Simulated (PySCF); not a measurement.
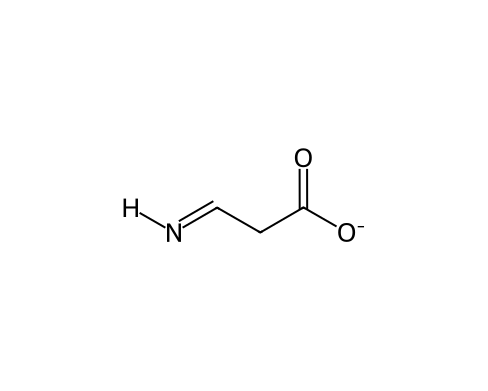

Figure made from data computed with PySCF.

Charge −1, singlet.

> Give its SMILES.

[H]/N=C/CC(=O)[O-]

> What is the molecular formula?

C3H4NO2, charge -1.

> An optimisation with PBE0-D3(BJ)/def2-SVP gave a structure of which point group?

C1. Other conformers may differ.

Cost: the PBE0-D3(BJ)/def2-SVP geometry optimisation behind this (10 atoms in its input) took 37 s (wall time) on one thread (processor not recorded).
